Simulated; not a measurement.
# Bond angles in 50HfO₂–50SiO₂ (mol %) glass

A 50HfO₂–50SiO₂ (mol %) glass at 5.52 g/cm³. The cell comes from a melt at 5000 K, run with the pair potential of Pedone and co-workers (2006) and cooled to 300 K at 50 K/ps; then Hf took the place of Zr. After that cell and atoms were relaxed with PBE, which took the density from 5.20 to 5.52 g/cm³.

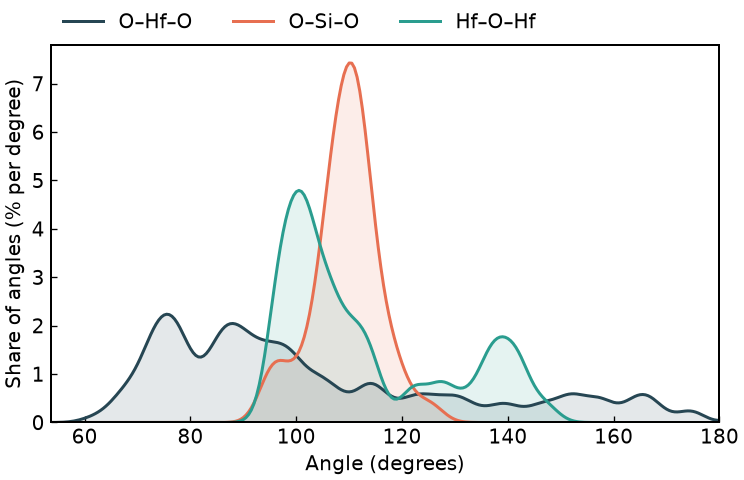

The O–Hf–O angles average 103.5° with a standard deviation of 29.1°; 10 of the 14 Hf atoms have six neighbours, 2 five and 2 seven, counted to 2.9 Å. The O–Si–O angles average 109.4° with a standard deviation of 6.1°; nearly all Si atoms have four neighbours. The Hf–O–Hf angles average 112.9° with a standard deviation of 15.7°. The curves are smoothed by 2.5°.

Unless a measurement is named, the values are calculated.

The run (cell relaxation, PBE, HfSiO4, 84 atoms, k-mesh 1×1×1, cutoff 420 eV) took 4.8 min on 4 threads of Arm Neoverse V1, shared host.
